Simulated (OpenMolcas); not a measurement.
Multiconfigurational calculation: Cm⁴⁺ complex (part 2 of 2)

The same run, continued: Cm⁴⁺ with 8 ligands (Cl; cube, 2.71 Å), neutralised by 8 outer point charges of +0.5 e, whose field is part of the energies. Method: state-averaged CASSCF, active space 6 electrons in the shell 5f, basis ANO-RCC-VDZP on the metal and ANO-RCC-VDZP on the ligands, DKH2 scalar Hamiltonian, spin-orbit coupling by RASSI with atomic mean-field integrals (OpenMolcas).

**The program's output (extracts), continued**
```
--- RASSI ---
SPIN-FREE ENERGIES:
  (Shifted by EMIN (a.u.) =     -34880.1752141446)

 SF State       Relative EMIN(au)   Rel lowest level(eV)    D:o, cm**(-1)

     1             0.0000000000        0.0000000000              0.0000
     2             0.0145846420        0.3968683255           3200.9589
     3             0.0145846420        0.3968683255           3200.9589
     4             0.0145846420        0.3968683255           3200.9589
     5             0.0176623439        0.4806168614           3876.4364
     6             0.0176623439        0.4806168614           3876.4364
     7             0.0176623439        0.4806168614           3876.4364
     8             0.0978133282        2.6616362542          21467.5442
     9             0.0978133282        2.6616362542          21467.5442
    10             0.0996864966        2.7126077627          21878.6571
    11             0.0996864966        2.7126077627          21878.6571
    12             0.0996864966        2.7126077627          21878.6571
    13             0.1034394753        2.8147315147          22702.3407
    14             0.1034394753        2.8147315147          22702.3407
    15             0.1036696700        2.8209954336          22752.8626
    16             0.1036696700        2.8209954336          22752.8626
    17             0.1036696700        2.8209954336          22752.8626
    18             0.1047773370        2.8511365858          22995.9674
    19             0.1130556879        3.0764019911          24812.8554
    20             0.1130556879        3.0764019911          24812.8554
    21             0.1130556879        3.0764019911          24812.8554
    22             0.1130867753        3.0772479217          24819.6783
    23             0.1130867753        3.0772479217          24819.6783
    24             0.1130867753        3.0772479217          24819.6783
    25             0.1152276600        3.1355043632          25289.5482
    26             0.1152276600        3.1355043632          25289.5482
    27             0.1152276600        3.1355043632          25289.5482
    28             0.1160554342        3.1580292449          25471.2236
    29             0.1160554342        3.1580292449          25471.2236
    30             0.1191642179        3.2426235603          26153.5228
    31             0.1191642179        3.2426235603          26153.5228
    32             0.1191642179        3.2426235603          26153.5228
    33             0.1191928378        3.2434023466          26159.8041
    34             0.1191928378        3.2434023466          26159.8041
    35             0.1195854396        3.2540855853          26245.9703
    36             0.1195854396        3.2540855853          26245.9703
    37             0.1195854396        3.2540855853          26245.9703
    38             0.1233570457        3.3567162168          27073.7421
    39             0.1290455889        3.5115093640          28322.2331
    40             0.1290455889        3.5115093640          28322.2331
Eigenvalues of complex Hamiltonian:
   -----------------------------------
  (Shifted by EMIN (a.u.) =     -34880.1752141446)

 SO State       Relative EMIN(au)   Rel lowest level(eV)    D:o, cm**(-1)

     1            -0.0582459787        0.0000000000              0.0000
     2            -0.0469412756        0.3076166404           2481.0955
     3            -0.0469412756        0.3076166410           2481.0955
     4            -0.0469412757        0.3076166396           2481.0955
     5            -0.0340747671        0.6577321742           5304.9677
     6            -0.0340747671        0.6577321747           5304.9678
     7            -0.0340747671        0.6577321737           5304.9677
     8            -0.0296384143        0.7784514848           6278.6347
     9            -0.0296384142        0.7784514857           6278.6347
    10            -0.0200967994        1.0380920530           8372.7771
    11            -0.0200967994        1.0380920519           8372.7771
    12            -0.0200967994        1.0380920526           8372.7771
    13            -0.0196683727        1.0497501358           8466.8058
    14            -0.0196683727        1.0497501364           8466.8058
    15            -0.0196683727        1.0497501362           8466.8058
    16            -0.0162202423        1.1435785459           9223.5830
    17            -0.0153406562        1.1675133028           9416.6298
    18            -0.0067362826        1.4016502363          11305.0716
    19            -0.0067362825        1.4016502366          11305.0716
    20            -0.0067362825        1.4016502369          11305.0716
    21            -0.0062183966        1.4157426304          11418.7344
    22            -0.0062183967        1.4157426295          11418.7344
    23            -0.0062183966        1.4157426300          11418.7344
    24            -0.0028105427        1.5084750589          12166.6719
    25            -0.0028105428        1.5084750581          12166.6719
    26             0.0008451677        1.6079520087          12969.0076
    27             0.0008451678        1.6079520093          12969.0076
    28             0.0008451678        1.6079520098          12969.0076
    29             0.0039967891        1.6937119961          13660.7085
    30             0.0039967891        1.6937119948          13660.7085
    31             0.0039967891        1.6937119946          13660.7085
    32             0.0056175634        1.7378155107          14016.4274
    33             0.0056175634        1.7378155104          14016.4274
    34             0.0056175634        1.7378155101          14016.4274
    35             0.0058048917        1.7429129728          14057.5412
    36             0.0058048917        1.7429129723          14057.5412
    37             0.0104857537        1.8702857183          15084.8716
    38             0.0104857538        1.8702857208          15084.8717
    39             0.0104857540        1.8702857238          15084.8717
    40             0.0108730927        1.8808257471          15169.8827
    41             0.0108730926        1.8808257463          15169.8827
Weights of the five most important spin-orbit-free states for each spin-orbit state.

 SO State  Total energy (au)           Spin-free states, spin, and weights
 -------------------------------------------------------------------------------------------------------
    1        -0.058246       1 3.0  0.1492    4 3.0  0.0749    2 3.0  0.0749    3 3.0  0.0749   10 2.0  0.0672
    2        -0.046941       1 3.0  0.2040    5 3.0  0.1429    3 3.0  0.1171    4 3.0  0.0899   12 2.0  0.0866
    3        -0.046941       1 3.0  0.2040    7 3.0  0.1353    3 3.0  0.1146    2 3.0  0.0985   11 2.0  0.0949
    4        -0.046941       1 3.0  0.2040    4 3.0  0.1232    2 3.0  0.1085   10 2.0  0.0941    6 3.0  0.0933
    5        -0.034075       1 3.0  0.4513    6 3.0  0.1082    7 3.0  0.1034    4 3.0  0.0919    5 3.0  0.0483
    6        -0.034075       1 3.0  0.4513    7 3.0  0.1283    5 3.0  0.1065    3 3.0  0.0841   10 2.0  0.0483
    7        -0.034075       1 3.0  0.4513    6 3.0  0.1266    5 3.0  0.1051    2 3.0  0.0870   11 2.0  0.0456
    8        -0.029638       4 3.0  0.2052    2 3.0  0.1896    3 3.0  0.1796    7 3.0  0.1289    5 3.0  0.0951
    9        -0.029638       3 3.0  0.2033    2 3.0  0.1933    4 3.0  0.1777    6 3.0  0.1420    5 3.0  0.0689
   10        -0.020097       1 3.0  0.4013    3 3.0  0.1563    2 3.0  0.1367    5 3.0  0.0712    6 3.0  0.0681
   11        -0.020097       1 3.0  0.4013    4 3.0  0.1611    2 3.0  0.1355    7 3.0  0.0680    5 3.0  0.0633
   12        -0.020097       1 3.0  0.4013    3 3.0  0.1402    4 3.0  0.1320    7 3.0  0.0713    6 3.0  0.0632
```

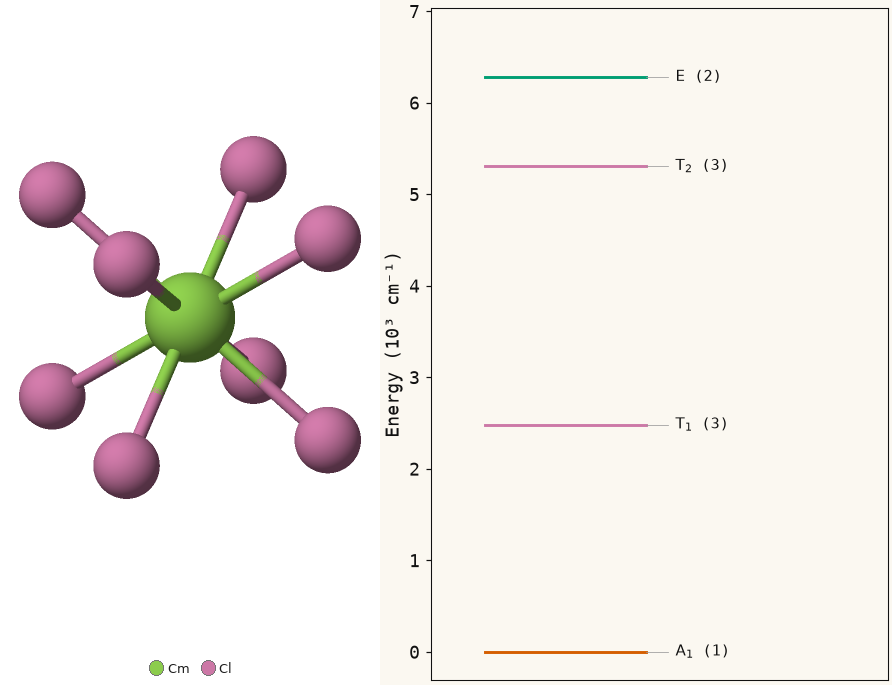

Fig. 1: Cm⁴⁺ (5f⁶) with 8 ligands, Cl⁻, at 2.71 Å (arrangement: cube, Oh), neutralised by outer point charges of +0.5 e, and its levels. Labels give the representation in O, Td, D4 or D3 as the site allows (double group for half-integer spin) where it could be assigned and, in brackets, the degeneracy; spin-free states, where drawn, share the zero of the spin-orbit levels. The ground level is A₁, non-degenerate, 57 % from states of spin multiplicity 7 (of the 140 states of multiplicity 5, 88 enter the spin-orbit step). The next level lies at 2,480 cm⁻¹ (T₁). The active orbitals hold 95 to 99 % metal character (Löwdin), and the Mulliken charge of the metal is +2.05.

Outcome of the run: converged.

The OpenMolcas run behind this (9 atoms in its input) took 3.6 min of wall time on one thread of Arm Neoverse V2. The command was `OMP_NUM_THREADS=1 MOLCAS_MEM=2457 MOLCAS_PROJECT=a pymolcas a.inp > a.log`. The host was shared with other jobs.
